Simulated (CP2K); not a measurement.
**C2H9NPSi (SMILES C[N]C[SiH2]P) at GFN2-xTB**

Aim: the vertical ionisation energy of C2H9NPSi at GFN2-xTB, from 2 runs. 

The results are computed with CP2K 2026.2.

## 1. The molecule

C2H9NPSi: 14 atoms, total charge 0, spin state doublet. As SMILES, `C[N]C[SiH2]P`. The shape is that of a GFN2-xTB optimisation. This is one conformer, not always the lowest.

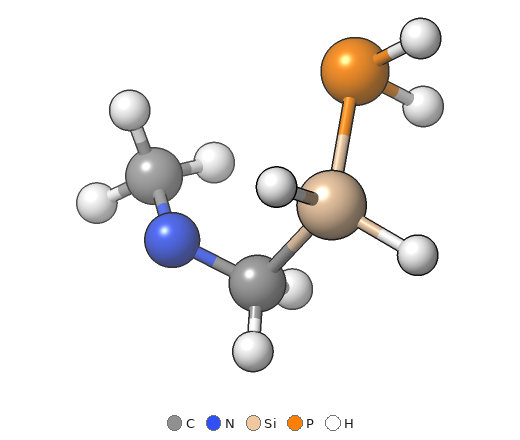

The structure, seen from a chosen angle (carbon grey, nitrogen blue, silicon light orange, phosphorus orange, hydrogen white).

## 2. Energy and gradient at GFN2-xTB

Input file molecule.xyz:

```xyz
14

C     -0.969670     0.892510     1.483650
N     -1.392500    -0.217120     0.720390
C     -1.164750    -0.173270    -0.635920
Si     0.534620    -1.123280    -0.821060
P      2.094450     0.218070     0.064040
H     -0.402290     1.645170     0.911530
H     -0.365560     0.544130     2.326880
H     -1.853900     1.380310     1.914040
H     -1.907100    -0.765160    -1.169880
H     -1.075270     0.830020    -1.079780
H      0.745040    -1.439130    -2.245020
H      0.447920    -2.352710    -0.038430
H      2.150040     1.087160    -1.017430
H      3.158980    -0.526690    -0.413000
```

Input file calc.inp:

```
&FORCE_EVAL
   METHOD QS
   &DFT
      CHARGE 0
      MULTIPLICITY 2
      SPIN_POLARIZED T
      ! Quickstep
      &QS
         METHOD XTB
         EPS_DEFAULT 1.0E-10
         &XTB
            GFN_TYPE TBLITE
            &TBLITE
               METHOD GFN2
            &END
            CHECK_ATOMIC_CHARGES F
         &END
      &END
      ! isolated system
      &POISSON
         PERIODIC NONE
         POISSON_SOLVER ANALYTIC
      &END
      ! self-consistent field
      &SCF
         SCF_GUESS ATOMIC
         EPS_SCF 1.0E-06
         MAX_SCF 150
         ADDED_MOS 4
         &DIAGONALIZATION
            ALGORITHM STANDARD
         &END
         &MIXING
            METHOD DIRECT_P_MIXING
            ALPHA 0.4
         &END
         &SMEAR ON
            METHOD FERMI_DIRAC
            ELECTRONIC_TEMPERATURE [K] 300
         &END
      &END
      &PRINT
         &MOMENTS
            PERIODIC F
            REFERENCE COM
            MAX_MOMENT 1
         &END
         &MO ON
            ENERGIES T
            OCCUPATION_NUMBERS T
            NDIGITS 6
            &EACH
               QS_SCF 0
            &END
            ADD_LAST NUMERIC
         &END
         &HIRSHFELD OFF
         &END
      &END
   &END
   &SUBSYS
      &CELL
         ABC [angstrom] 17.1 16 16.6
         PERIODIC NONE
      &END
      &TOPOLOGY
         COORD_FILE_NAME molecule.xyz
         COORD_FILE_FORMAT XYZ
         &CENTER_COORDINATES
         &END
      &END
   &END
   ! extra output
   &PRINT
      &FORCES ON
      &END
   &END
&END

&GLOBAL
   PROJECT calc
   RUN_TYPE ENERGY_FORCE
   PRINT_LEVEL MEDIUM
&END
```

The run is started by

```bash
$ OMP_NUM_THREADS=1 cp2k.psmp -i calc.inp > calc.out 2>&1
```

The program printed:

```text
CP2K| version string:                                       CP2K version 2026.2
[...]
 GLOBAL| Method name                                                        CP2K
[...]
 GLOBAL| Run type                                                   ENERGY_FORCE
[...]
                             - Atoms:                                         14
[...]
                             - Spherical basis functions:                     39
[...]
 Number of electrons:                                                         16
[...]
  *** SCF run converged in    24 steps ***
[...]
  Fermi energy:                                                -0.31884583678457
[...]
 TB_DIPOLE| Moment [Debye]          0.61795981      -0.93024063      -1.41007156
 TB_DIPOLE| Derivative [a.u.]       0.00000000       0.00000000       0.00000000
[...]
 ENERGY| Total FORCE_EVAL ( QS ) energy [hartree]            -15.965197746643936
 FORCES| Atomic forces [hartree/bohr]
 FORCES|   Atom     x               y               z               |f|
 FORCES|      1 -9.77435865E-05  1.89206131E-03  1.42626527E-03   2.37143046E-03
 FORCES|      2 -2.16814651E-03 -7.90795015E-04  3.56982775E-03   4.25086888E-03
 FORCES|      3  3.42362746E-03 -1.63121207E-03 -4.46700189E-03   5.85970850E-03
 FORCES|      4 -9.63679124E-04  8.79203937E-04 -3.05648617E-04   1.33981271E-03
 FORCES|      5 -1.09503273E-04 -3.63672476E-04 -3.30144704E-04   5.03233705E-04
 FORCES|      6  6.97763773E-05 -3.13190475E-04  1.12874274E-04   3.40143526E-04
 FORCES|      7  1.08497489E-04 -8.17811303E-05 -3.23803627E-04   3.51153311E-04
 FORCES|      8  2.28475958E-04 -2.04110751E-04 -3.17773342E-04   4.41409514E-04
 FORCES|      9 -4.46611386E-04  4.96567106E-04  1.44347892E-04   6.83283934E-04
 FORCES|     10 -4.55441059E-04  1.00978999E-05  1.44777069E-04   4.78005152E-04
 FORCES|     11 -3.05580145E-05  1.23661439E-04  1.63746272E-04   2.07457912E-04
 FORCES|     12  2.16981060E-04 -1.77972770E-05  5.71751537E-05   2.25092252E-04
 FORCES|     13 -6.51954229E-05 -7.28065279E-05  9.31828916E-05   1.35034384E-04
[...]
```

It took 1.8 s on 1 thread of AMD EPYC 7R43 (Zen 3), shared host; peak memory 0.18 GiB.

## 3. The singlet cation

molecule.xyz is that of step 2.

Input file gas.inp:

```
&GLOBAL
    PROJECT_NAME gas
    RUN_TYPE ENERGY_FORCE
    PRINT_LEVEL MEDIUM
&END
&FORCE_EVAL
    METHOD Quickstep
    &DFT
        CHARGE 1
        &QS
            METHOD XTB
            EPS_DEFAULT 1.0E-10
            &XTB
                GFN_TYPE TBLITE
                &TBLITE
                    METHOD GFN2
                &END
                CHECK_ATOMIC_CHARGES F
            &END
        &END
        &POISSON
            PERIODIC NONE
            POISSON_SOLVER ANALYTIC
        &END
        &SCF
            SCF_GUESS ATOMIC
            EPS_SCF 1.0E-06
            MAX_SCF 150
            ADDED_MOS 2
            &DIAGONALIZATION
                ALGORITHM STANDARD
            &END
            &MIXING
                METHOD DIRECT_P_MIXING
                ALPHA 0.4
            &END
            &SMEAR ON
                METHOD FERMI_DIRAC
                ELECTRONIC_TEMPERATURE [K] 300
            &END
        &END
        &PRINT
            &MOMENTS
                PERIODIC F
                REFERENCE COM
                MAX_MOMENT 1
            &END
            &MO ON
                ENERGIES T
                OCCUPATION_NUMBERS T
                NDIGITS 6
                &EACH
                    QS_SCF 0
                &END
                ADD_LAST NUMERIC
            &END
            &HIRSHFELD OFF
            &END
        &END
    &END
    &SUBSYS
        # vacuum box
        &CELL
            ABC 17.1 16 16.6
            PERIODIC NONE
        &END
        &TOPOLOGY
            COORD_FILE_NAME molecule.xyz
            COORD_FILE_FORMAT XYZ
            &CENTER_COORDINATES
            &END
        &END
    &END
    # extra output
    &PRINT
        &FORCES ON
        &END
    &END
&END
```

The run is started by

```bash
$ OMP_NUM_THREADS=1 cp2k.psmp -i gas.inp -o gas.out
```

The program printed:

```text
CP2K| version string:                                       CP2K version 2026.2
[...]
 GLOBAL| Method name                                                        CP2K
[...]
 GLOBAL| Run type                                                   ENERGY_FORCE
[...]
                             - Atoms:                                         14
[...]
                             - Spherical basis functions:                     39
[...]
 Number of electrons:                                                         30
[...]
  *** SCF run converged in    30 steps ***
[...]
  Fermi energy:                                                -0.54790785571022
[...]
 TB_DIPOLE| Moment [Debye]         -0.99621363      -0.03757277      -0.72837952
 TB_DIPOLE| Derivative [a.u.]       0.00000000       0.00000000       0.00000000
[...]
 ENERGY| Total FORCE_EVAL ( QS ) energy [hartree]            -15.529865960855428
 FORCES| Atomic forces [hartree/bohr]
 FORCES|   Atom     x               y               z               |f|
 FORCES|      1  2.92497005E-03 -1.15687296E-02 -1.46403634E-02   1.88873290E-02
 FORCES|      2  1.97093868E-02  2.18848987E-02 -4.23920345E-02   5.16187302E-02
 FORCES|      3 -4.60017303E-02  2.24346567E-02  5.07361123E-02   7.20668169E-02
 FORCES|      4  3.34548069E-02 -2.18523913E-02 -4.13708898E-03   4.01729587E-02
 FORCES|      5 -1.78626345E-03  5.01830680E-03  3.59415736E-03   6.42589351E-03
 FORCES|      6 -3.57693065E-03 -2.63435969E-04  1.84259031E-04   3.59134832E-03
 FORCES|      7 -4.74023963E-03 -2.36597502E-03  3.10470436E-03   6.14059433E-03
 FORCES|      8 -8.52357731E-04 -4.77579664E-03  1.74117028E-03   5.15426243E-03
 FORCES|      9  8.01659192E-03 -7.63656805E-03  5.61356945E-04   1.10859388E-02
 FORCES|     10  6.76369159E-03 -3.37324209E-03  1.75830049E-03   7.76001976E-03
 FORCES|     11 -9.70964128E-03  1.15525903E-03  5.14759238E-04   9.79166658E-03
 FORCES|     12 -3.84696170E-03  8.03408824E-04  2.51763605E-04   3.93801536E-03
 FORCES|     13 -1.61439139E-04  3.22843286E-03 -1.27211438E-03   3.47377551E-03
[...]
```

Wall time 1.8 s (1 thread of AMD EPYC 7R43 (Zen 3), shared host); peak memory 0.18 GiB.

## 4. Outcome

Level: GFN2-xTB.

| quantity | value |
| --- | --- |
| doublet C2H9NPSi: total energy | -15.96520 Eh |
| doublet C2H9NPSi: dipole moment (from atomic charges alone) | 1.80 D |
| doublet C2H9NPSi: HOMO energy (highest over α and β) | -9.00 eV |
| doublet C2H9NPSi: LUMO energy (lowest over α and β) | -8.35 eV |
| doublet C2H9NPSi: largest force on an atom | 0.301 eV/Å |
| singlet cation: total energy | -15.52987 Eh |
| singlet cation: HOMO energy | -15.18 eV |
| singlet cation: LUMO energy | -14.63 eV |
| singlet cation: HOMO–LUMO gap | 0.55 eV |
| singlet cation: largest force on an atom | 3.706 eV/Å |
| vertical ionisation energy (to the singlet cation) | 11.846 eV |

What this shows: The vertical ionisation energy comes to 11.85 eV (273 kcal/mol). The largest force (doublet C2H9NPSi) is 0.30 eV/Å: the shape isn't a stationary point for this species at this level. Only the singlet of the ionised species was computed; a triplet could lie lower. xTB total energies overstate such differences by several eV unless an empirical shift is taken off; none is applied here. The dipole (doublet C2H9NPSi) comes from point charges on the atoms alone, without atomic dipoles, so it is partial.
